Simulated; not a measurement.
**From HSE06 to G0W0: PbO (honeycomb monolayer)**

Wanted: the fundamental gap of PbO (honeycomb monolayer) with a many-body correction, and what it costs.

Main program and level: unnamed code; HSE06, then G0W0 on it, plane waves, PAW.

## Step 1: The starting structure

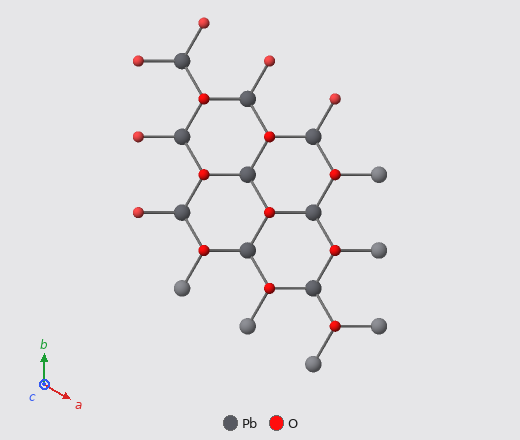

The starting structure, seen from above (lead dark grey, oxygen red). 3×3×1 cells are drawn. Some periodic images of atoms are drawn too.

The cell holds 2 atoms: 1 Pb and 1 O. Cell: a = 3.617 Å, b = 3.617 Å, c = 25.000 Å, α = 90.0°, β = 90.0°, γ = 120.0°. Vacuum lies along c.

The structure was relaxed with PBE. The runs that relaxed it are not among those shown. Spin-orbit coupling is left out unless a step names it. The default PAW set here is soft_2. Its files were made with PBE. The Coulomb interaction is cut off across the vacuum.

## Step 2: The starting point: HSE06

HSE06 mixes in a quarter of exact exchange at short range. Exchange couples all pairs of k points, which makes a full band path dear, so levels are read on the mesh and at chosen points.

This step: DFT, HSE06, plane waves, PAW.

The input, input.yaml:

```yaml
crystal:
  lattice:
    - [3.616875005, 0.0, 0.0]
    - [-1.8084375025, 3.1323056367, 0.0]
    - [0.0, 0.0, 25.0]
  atoms:
    - { symbol: Pb, position: [0.3333333333, 0.6666666667, 0.4816239087] }
    - { symbol: O, position: [0.6666666667, 0.3333333333, 0.5183760913] }
  periodic: [true, true, false]
kpoints:
  mp_grid: { grid: [6, 6, 1] }
  band_path:
    path:
      - [0.0, 0.0, 0.0]
      - [0.5, 0.0, 0.0]
      - [0.3333333333, 0.3333333333, 0.0]
      - [0.2, 0.2, 0.0]
    npoints: 1
hamiltonian:
  xc: hse06
scf:
  occupations: { method: fixed }
  n_extra_bands: 4
  convergence: { dr2_threshold: 1.0e-10 }
output:
  eigenvalues: true
```

Started as:

```bash
dft run input.yaml --threads 4 --pin off --max-ram 13824MiB --backend cpu --events-out ev --progress --plain --runs-dir out
```

Numbers of over 12 decimals in the logs are rounded to 6 here.

The program printed:

```text
scf.n_extra_bands = 4 over 10 filled bands (N_el = 20.0): the run solves 14 bands
Engine: dft, aarch64-unknown-linux-gnu
Pseudopotentials: kind: paw
Pseudopotential: Pb, paw, valence charge 14, recommended cutoff 420 eV (normal), Pb.paw
Pseudopotential: O, paw, valence charge 6, recommended cutoff 420 eV (normal), O.paw
Functional definition: HSE06
  parameter a = 0.25
  parameter omega = 0.11/bohr
  exchange = pbe_x - a*pbe_x_sr(omega) + a*exact_x_sr(omega)
  correlation = pbe_c
davidson cushion auto → on  (no smearing: the cushion is to keep the highest requested band from converging to the state above it; pin scf.eigensolver.cushion to override)
Crystal: 2 atoms, lattice volume = 283.229 Å³
Basis set: ecut = 420 eV, 5507 PW (Γ)
Bands: 14, of which v1, the nominal top of the filled ones, is band 10 counted from 1 (9 counted from 0)
Symmetry: 6 space group operations
Space group: P3m1 (ITA 156), of the structure as read, at distance tolerance 6.6e-5 Å
k-points: 7 of 36 (time reversal used)
Non-local potential: Pb, projectors of the file, l = 0: 2, l = 1: 2, l = 2: 2, l = 3: 2
Non-local potential: O, projectors of the file, l = 0: 2, l = 1: 2, l = 2: 1
PAW form: soft (Blöchl's): semilocal exchange-correlation on the pseudo side does not see the compensation charge
PAW frozen core: Pb, regenerated for the run's functional, and the local potential with it (the file was generated under x = pbe(κ = 0.804, μ = 0.219515), c = pbe(β = 0.066725))
PAW frozen core: O, regenerated for the run's functional, and the local potential with it (the file was generated under x = pbe(κ = 0.804, μ = 0.219515), c = pbe(β = 0.066725))
PAW one-centre angular grid: Pb, 590 points (default); XC on 64 Gauss nodes
PAW one-centre angular grid: O, 110 points (default); XC on 96 Gauss nodes
Initial density: superposition of atomic densities (neutral atoms: chi_scale 0, normalization atom), corrected by the library's trained network
Initial wavefunctions: pseudopotential atomic-orbital guess
Functional: x = pbe(κ = 0.804, μ = 0.219515), c = pbe(β = 0.066725), warm-up for x = pbe(κ = 0.804, μ = 0.219515) + 0.25 (exact − pbe) at short range (hse, ω = 0.207870 Å⁻¹), c = pbe(β = 0.066725); HSE06 as pw.x's `hse` composes it (authors' and Libxc's form: `xc: wpbeh`)
SCF iter   1: F=—  HF=-12472.900459 eV  |F-HF|=—  |Δ(HF+E_count)|=         —  Δρ=2.06e-3  dr2=1.84e-2  ethr=1.77e-3  ⟨swp⟩=16.3  Hψ=585  notcnv=0
preconditioner: auto → none  [insulator: Δε(μ)=1.833 eV  Ē_g=15.720 eV  n_scr=12 (ndim 8)  ℏωp=9.9 eV  f_vac=0.801]
SCF iter   2: F=—  HF=-12472.908417 eV  |F-HF|=—  |Δ(HF+E_count)|=   7.96e-3  Δρ=3.14e-3  dr2=6.30e-2  ethr=9.19e-5  ⟨swp⟩=5.9  Hψ=341  notcnv=0  defer=3
SCF iter   3: F=—  HF=-12472.900028 eV  |F-HF|=—  |Δ(HF+E_count)|=   8.39e-3  Δρ=1.01e-3  dr2=3.43e-3  ethr=9.19e-5  ⟨swp⟩=3.9  Hψ=278  notcnv=0  defer=1
iter 4 solved again at ethr=1.04e-6 eV; its pass at ethr=1.72e-5 eV (dr2=2.09e-4 eV) is discarded
SCF iter   4: F=-12472.899908 eV  HF=-12472.899967 eV  |F-HF|=5.96e-5  |Δ(HF+E_count)|=   6.08e-5  Δρ=2.48e-4  dr2=2.35e-4  ethr=1.04e-6  ⟨swp⟩=4.1  Hψ=547  notcnv=0  defer=5
SCF 1 stopped early in 4 iterations: F = -12472.899908 eV  dr2 = 2.35e-4
  greatest PAW one-centre occupation: 0.980 electrons in one spin orbital (limit 2), on the Pb atom at site 0 (counted from 0), in its partial waves of l = 2
Initial density: handed on by an earlier stage of this run
Initial wavefunctions: those handed on with the density
Functional: x = pbe(κ = 0.804, μ = 0.219515) + 0.25 (exact − pbe) at short range (hse, ω = 0.207870 Å⁻¹), c = pbe(β = 0.066725); HSE06 as pw.x's `hse` composes it (authors' and Libxc's form: `xc: wpbeh`)
Exchange kernel: α = 0.2500, screened, ω = 0.2079 Å⁻¹, Wigner–Seitz truncation, v(0) = 1046.3106 eV·Å³, q-mesh 6×6×1, nearest image of the exchange supercell L = 21.70 Å, pair-density grid 18×18×120, without the augmentation charges, whose exchange is taken in its separable form by FFT convolution over the k-point mesh (sized by the pseudopotential files, 24×24×180 at the most)
Frozen-core exchange: fock
SCF iter   1: F=—  HF=-12476.038052 eV  |F-HF|=—  |Δ(HF+E_count)|=         —  Δρ=3.76e-3  dr2=7.32e-2  ethr=1.18e-5  ⟨swp⟩=11.3  Hψ=561  notcnv=0
preconditioner: auto → none  [insulator: Δε(μ)=2.739 eV  Ē_g=17.643 eV  n_scr=12 (ndim 8)  ℏωp=9.9 eV  f_vac=0.803]
SCF iter   2: F=—  HF=-12476.045456 eV  |F-HF|=—  |Δ(HF+E_count)|=   7.40e-3  Δρ=5.62e-3  dr2=1.43e-1  ethr=1.18e-5  ⟨swp⟩=7.0  Hψ=478  notcnv=0  defer=6
SCF iter   3: F=—  HF=-12476.022491 eV  |F-HF|=—  |Δ(HF+E_count)|=   2.30e-2  Δρ=1.50e-3  dr2=4.08e-3  ethr=1.18e-5  ⟨swp⟩=5.3  Hψ=411  notcnv=0  defer=1
SCF iter   4: F=—  HF=-12476.029757 eV  |F-HF|=—  |Δ(HF+E_count)|=   7.27e-3  Δρ=5.46e-4  dr2=8.94e-4  ethr=1.18e-5  ⟨swp⟩=4.4  Hψ=295  notcnv=0  defer=1
SCF iter   5: F=—  HF=-12476.029537 eV  |F-HF|=—  |Δ(HF+E_count)|=   2.21e-4  Δρ=9.76e-5  dr2=2.84e-5  ethr=3.88e-6  ⟨swp⟩=4.3  Hψ=275  notcnv=0  defer=6
SCF iter   6: F=—  HF=-12476.029633 eV  |F-HF|=—  |Δ(HF+E_count)|=   9.68e-5  Δρ=9.04e-5  dr2=1.88e-5  ethr=6.94e-8  ⟨swp⟩=5.0  Hψ=422  notcnv=0  defer=3
SCF iter   7: F=-12476.029630 eV  HF=-12476.029630 eV  |F-HF|=2.01e-7  |Δ(HF+E_count)|=   3.28e-6  Δρ=2.57e-5  dr2=1.99e-6  ethr=6.94e-8  ⟨swp⟩=3.1  Hψ=238  notcnv=0  defer=4
SCF 2 stopped early in 7 iterations: F = -12476.029630 eV  dr2 = 1.99e-6
  greatest PAW one-centre occupation: 0.981 electrons in one spin orbital (limit 2), on the Pb atom at site 0 (counted from 0), in its partial waves of l = 2
hybrid outer 1: dexx = +9.231e-3 eV, tail = 1.87e-5 eV
Exchange kernel: α = 0.2500, screened, ω = 0.2079 Å⁻¹, Wigner–Seitz truncation, v(0) = 1046.3106 eV·Å³, q-mesh 6×6×1, nearest image of the exchange supercell L = 21.70 Å, pair-density grid 18×18×120, without the augmentation charges, whose exchange is taken in its separable form by FFT convolution over the k-point mesh (sized by the pseudopotential files, 24×24×180 at the most)
Frozen-core exchange: fock
SCF iter   1: F=—  HF=-12476.029516 eV  |F-HF|=—  |Δ(HF+E_count)|=         —  Δρ=1.17e-5  dr2=6.02e-7  ethr=4.67e-7  ⟨swp⟩=2.4  Hψ=228  notcnv=0
preconditioner: auto → none  [insulator: Δε(μ)=2.646 eV  Ē_g=17.557 eV  n_scr=12 (ndim 8)  ℏωp=9.9 eV  f_vac=0.804]
iter 2 solved again at ethr=1.72e-10 eV; its pass at ethr=2.80e-9 eV (dr2=3.45e-8 eV) is discarded
SCF iter   2: F=—  HF=-12476.029516 eV  |F-HF|=—  |Δ(HF+E_count)|=   4.01e-7  Δρ=6.03e-6  dr2=7.43e-8  ethr=1.72e-10  ⟨swp⟩=3.4  Hψ=681  notcnv=0  defer=17
SCF iter   3: F=—  HF=-12476.029516 eV  |F-HF|=—  |Δ(HF+E_count)|=   2.42e-7  Δρ=3.00e-6  dr2=2.57e-8  ethr=1.72e-10  ⟨swp⟩=5.6  Hψ=396  notcnv=0  defer=1
SCF iter   4: F=—  HF=-12476.029516 eV  |F-HF|=—  |Δ(HF+E_count)|=   2.26e-9  Δρ=5.90e-7  dr2=8.29e-10  ethr=1.14e-10  ⟨swp⟩=4.0  Hψ=256  notcnv=0
SCF iter   5: F=—  HF=-12476.029516 eV  |F-HF|=—  |Δ(HF+E_count)|=   3.39e-9  Δρ=4.31e-7  dr2=7.46e-10  ethr=2.25e-12  ⟨swp⟩=6.0  Hψ=428  notcnv=0  defer=3
SCF iter   6: F=-12476.029516 eV  HF=-12476.029516 eV  |F-HF|=1.09e-11  |Δ(HF+E_count)|=  1.46e-10  Δρ=6.81e-8  dr2=1.37e-11  ethr=2.25e-12  ⟨swp⟩=4.1  Hψ=275  notcnv=0  defer=2
SCF 3 converged in 6 iterations: F = -12476.029516 eV  dr2 = 1.37e-11
hybrid outer 2: dexx = +2.473e-7 eV, tail = 5.61e-9 eV, Δε = 2.76e-3 eV (about 6.03e-5 eV left of the loop's levels)
NSCF: frozen V_eff on 4 k-points
hybrid SCF converged: 2 outer / 13 inner (+4 warm-up), last move |dexx| = 2.47e-7 eV, tail = 5.61e-9 eV
Stability not checked: this state was not tested for a lower state beside it, because the functional holds exact exchange (a hybrid, or Hartree-Fock), whose exchange loop this test does not read (fock_operator; see scf.lower_state_search)
Free energy (F): -12476.029516 eV
Frozen-core exchange: fock
Harris-Foulkes:  -12476.029516 eV  (|F-HF|=1.09e-11)
Internal energy: -12476.029516 eV  (E = F + TS)
E sigma→0 (E₀):  -12476.029516 eV
Fermi energy:    -6.498029 eV
--- Per-component energies (eV) ---
  E_band       = -358.961854
  E_kinetic    = 462.019849
  E_local      = -18950.233793  (includes V_loc(G=0)·N_el)
  E_nonlocal   = 397.600343
  E_hartree    = 9182.757076
  E_xc         = -233.759310
  E_vxc        = -179.187368  (∫ρ·V_xc dr)
  E_exx        = -50.295310  (= α·E_x^exact, valence–valence)
  E_paw        = -10577.958518  (= ΣΔE_a)
  E_vpaw       = -354.086798  (= ΣTr[D̂ρ^β])
  E_aug_tail   = 0.002366  (compensation charges beyond the density's cutoff)
  E_ewald      = 7293.533528
  E_core_change = 0.304252  (= ΣΔE_core)
  E_smearing   = -0.000000  (= −TS)
  E_closure    = 0.000000  (closes the sum)
  Σ components = -12476.029516   (vs F -12476.029516, Δ=0.00e0)
--- Band table (eV; the first three rows and the last of 7) ---
  k-point 0: bands = [... 6 lower, -13.3609, -8.0046, -8.0046, -7.1613, -3.8513, -1.3721, -0.4223, 1.0055]
  k-point 1: bands = [... 6 lower, -13.3468, -8.7357, -8.2280, -6.7897, -3.0936, -0.9420, -0.0539, 0.4892]
  k-point 2: bands = [... 6 lower, -13.5642, -9.1733, -8.6629, -6.6040, -2.4829, -1.0747, 0.3833, 1.2682]
  k-point 6: bands = [... 6 lower, -13.7065, -10.1574, -8.4668, -6.4980, -1.8172, -0.8801, 0.2770, 2.9906]
  the weakly bound empty levels are not read free of the cell's end (exact_exchange)
```

Elapsed: 61 s, on 4 threads of Arm Neoverse V1, shared host; peak memory 1.6 GiB.

Reading the cycles: dr2 is the Hartree energy of the density residual (eV), the measure of convergence; HF is the Harris–Foulkes estimate of the energy, which meets the free energy F at convergence.

This step gave:

```yaml
gap: 2.647 eV
valence_top_at: K
conduction_bottom_at: Γ
least_direct_gap: 3.310 eV
cell_height: 25 Å
thickness_between_outer_atoms: 0.9188 Å
ionisation_potential_top_face: 7.917 eV
electron_affinity_top_face: 5.271 eV
exact_exchange_fraction: 0.25
```

The gap is indirect, with the least direct gap 0.66 eV higher.

(Part 1 of 2 ends here.)

[Paths, hosts, dates, memory and timing lines, banners, echoed tables and standing remarks are left out of the program output.]

[Logs are printed without paths, hosts, clocks, repeated set-up lines and the standing remarks that a program may print on its own settings, such as how far it seeks lower states.]

[Runs of the session that timed out or met a known fault of the program may be left out.]

[Cells called generated may have been cut or substituted from an entry of the Crystallography Open Database or the Materials Project.]

[Hosts, paths, dates, database ids (printed as entryN), source tags and the programs' standing remarks are cut or masked in the printed files.]
